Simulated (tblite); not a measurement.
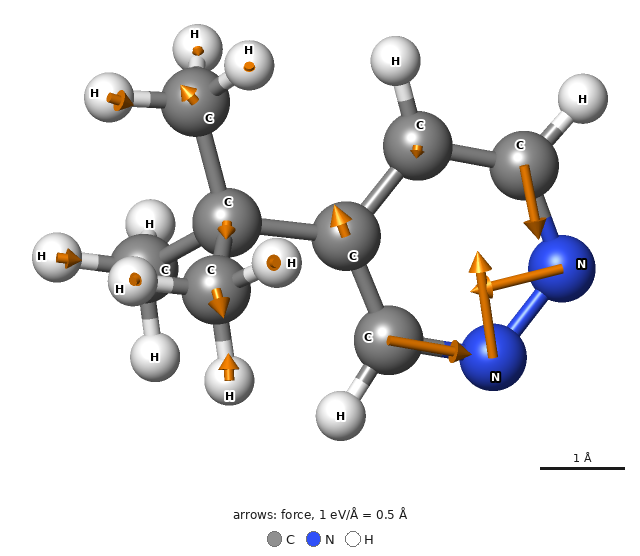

Starting geometry of C₈H₁₂N₂ with the computed forces as orange arrows. A ball-and-stick model, seen at a tilt.

Method: tblite 0.8.0, GFN2-xTB geometry optimisation, gas phase. 

Question: Is this structure relaxed? If not, where do the atoms go?

Answer: It isn't relaxed: the largest force vector, on an N atom, is 2.64 eV/Å. The final displacements follow the starting forces only in part (cosine between the two patterns 0.51). Over 25 geometry steps the energy falls by 23.4 kJ/mol. The largest move after the best rigid fit is that of an N atom, 0.079 Å. By element the largest moves are N 0.079 Å, H 0.052 Å, C 0.045 Å. Near-neighbour distances that change, for instance: N–N 1.357 → 1.301 Å, C–N 1.363 → 1.315 Å, C–H 1.109 → 1.088 Å, C–C 1.534 → 1.514 Å. Bond angles that change, for instance: H–C–H 106.2° → 108.3°.

The GFN2-xTB geometry optimisation behind this (22 atoms in its input) took 0.2 s on one thread of Arm Neoverse V1, with a peak memory of 0.18 GiB. The host was shared with other jobs.
